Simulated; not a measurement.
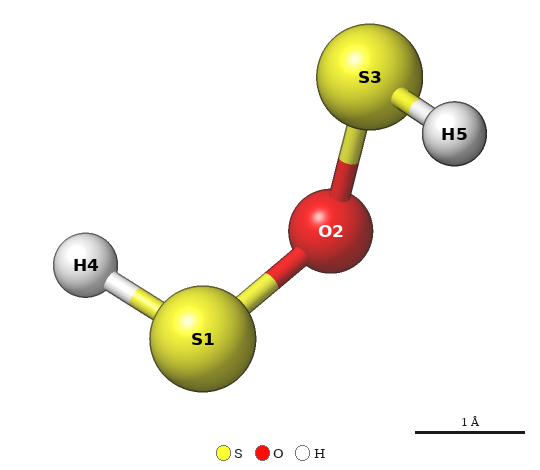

The view is orthographic, and the bar gives the scale. The computed structure is the end point of a PBE0-D4/def2-TZVP optimisation. No frequency run is at hand to confirm it as a minimum.

Write Cartesian coordinates in Å in the frame of the picture: x to the right, y up, z towards the viewer, origin at the mean of the atomic positions.

```xyz
5
H2OS2
S   -0.79  -1.19  -0.04
O    0.39  -0.20  -0.68
S    0.75   1.22   0.12
H   -1.87  -0.52  -0.48
H    1.53   0.69   1.09
```

The PBE0-D4/def2-TZVP relaxation behind this (5 atoms in its input) took 16 s (wall time) on 2 threads of Intel Xeon Platinum 8259CL. The host was shared, and the program was a development build.
